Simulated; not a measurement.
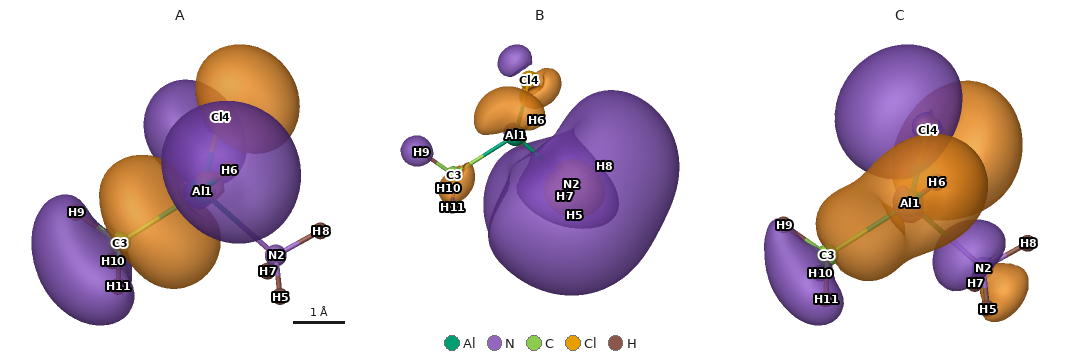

Figure. CH7AlClN. Three frontier orbitals at ±0.06 Å⁻³ᐟ² (orange and purple are the two phases), in no order.

The product side of a reaction path; geometry: PBE0-D4/def2-TZVP.

Level of theory: RKS PBE0-D4/def2-TZVPP.

The calculation's input:

```
crystal:
  periodic: [false, false, false]
  atoms:
    - {symbol: Al, position_ang: [-0.648960, 0.054650, 0.564721]}
    - {symbol: N, position_ang: [1.387967, 0.087633, 0.742278]}
    - {symbol: C, position_ang: [-0.946362, -0.336624, -1.330474]}
    - {symbol: Cl, position_ang: [-0.948605, 2.112154, 1.141416]}
    - {symbol: H, position_ang: [1.829726, -0.805555, 0.548468]}
    - {symbol: H, position_ang: [-1.022992, -1.003281, 1.697505]}
    - {symbol: H, position_ang: [1.782695, 0.782368, 0.115206]}
    - {symbol: H, position_ang: [1.630382, 0.361940, 1.689731]}
    - {symbol: H, position_ang: [-2.015796, -0.332927, -1.563688]}
    - {symbol: H, position_ang: [-0.480475, 0.403842, -1.989026]}
    - {symbol: H, position_ang: [-0.567478, -1.324302, -1.616037]}
basis:
  gaussian: {orbitals: def2-TZVPP}
hamiltonian: {xc: pbe0, dispersion: d4}
output: {orbitals: {seedname: orbitals}}
```

Launched as:

```sh
dft run in.yaml --threads 4 --pin off --events-out ev --progress --plain --max-ram 9574MiB
```

**Order the three orbitals by energy and name them.**

C is the HOMO−1 (−8.16 eV). Its weight (Hirshfeld) is mainly on Cl4 (about 70 %), Al1 (about 10 %), H6 (about 5 %) and C3 (about 5 %); largely a lone pair of Cl4. A is the HOMO (−7.30 eV). By Hirshfeld shares it lies mainly on C3 (about 30 %), H6 (about 20 %), Al1 (about 20 %) and Cl4 (about 20 %). B is the LUMO (−0.24 eV). Its weight (Hirshfeld) is mainly on H5 (about 25 %), H7 (about 20 %), N2 (about 20 %), H8 (about 15 %) and Al1 (about 15 %).

**What is the HOMO–LUMO gap?**

7.06 eV between the orbital energies.

A run of the PBE0-D4/def2-TZVPP calculation behind this (11 atoms in its input) took 3.4 s of wall time on 4 threads of Arm Neoverse V1. The host was shared with other jobs. The program was a development build.
